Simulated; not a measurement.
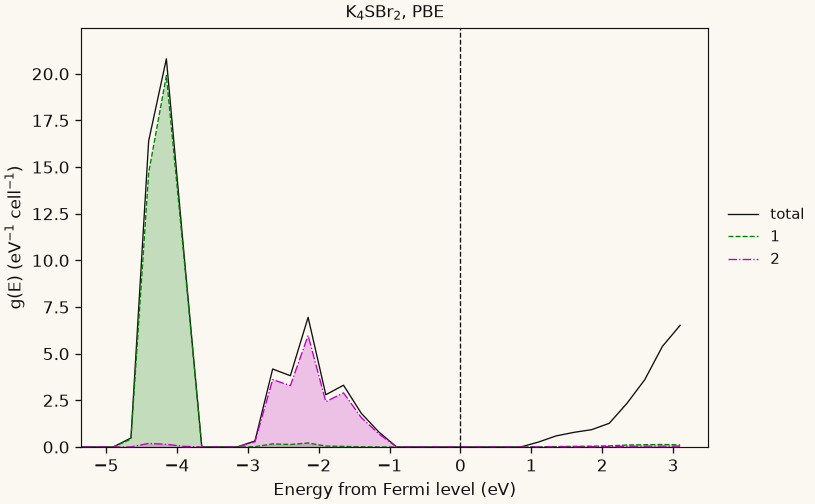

Density of states. Energies are counted from the Fermi level. The partial curves are projected on Löwdin-orthogonalised atomic shells; they sum to less than the total at higher energies, where shells without a projector contribute.

System: K$_{4}$SBr$_{2}$, space group P1, 7 atoms in the cell; a = 5.20 Å, b = 5.05 Å, c = 9.01 Å, α = 73.47°, β = 73.63°, γ = 90.07°.

Computed with an electronic-structure code: DFT with PBE, PAW plane waves, no spin polarisation, 4×4×2 k mesh, 420 eV cutoff, Fermi-Dirac smearing of 0.14 eV.

**The numbered curves are projections. Which is which? The candidates: Br 4p, S 3p.**

1 is Br 4p; 2 is S 3p.

**Is there a gap at the Fermi level, and how wide?**

There is a gap; over the k points computed it is 2.09 eV.

The structure was built from a prototype or by substitution, so it need not be a known phase. The atoms aren't at rest in this cell (largest force 2.3 eV/Å), so the relaxed material can differ. The cell is at 10 GPa in this functional.

Run time: the run behind this (7 atoms in its input) took 4.6 s of wall time on 2 threads (processor not recorded). The program was a development build.
